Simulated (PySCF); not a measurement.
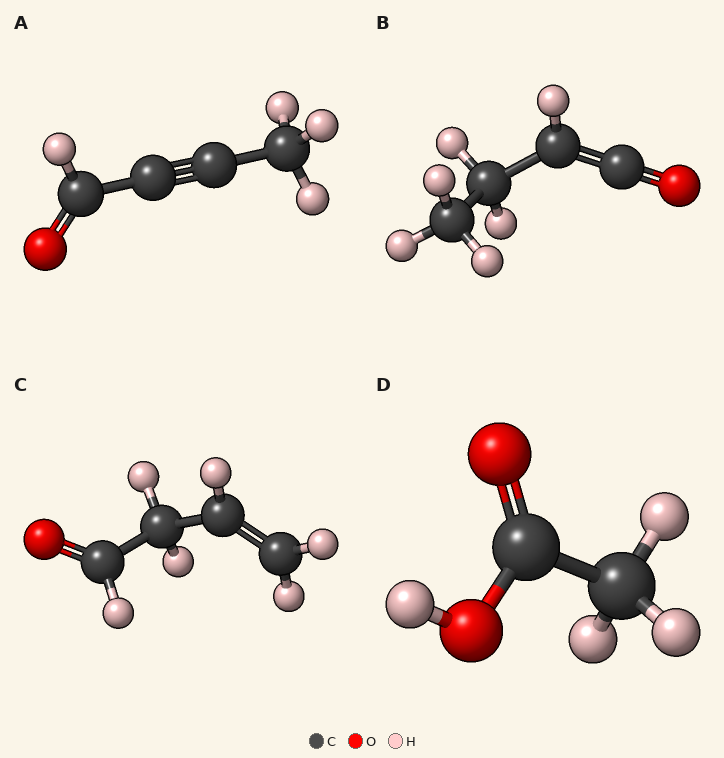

(Drawn from a calculation with PySCF.)

**Match each picture to its SMILES.**
(1) CC(=O)O
(2) C=CCC=O
(3) CCC=C=O
(4) CC#CC=O

A is (4), B is (3), C is (2), D is (1).

Run times: 4 timed runs behind this (inputs of 8 to 11 atoms) took 7 to 11 s of wall time each, on one thread (processor not recorded).
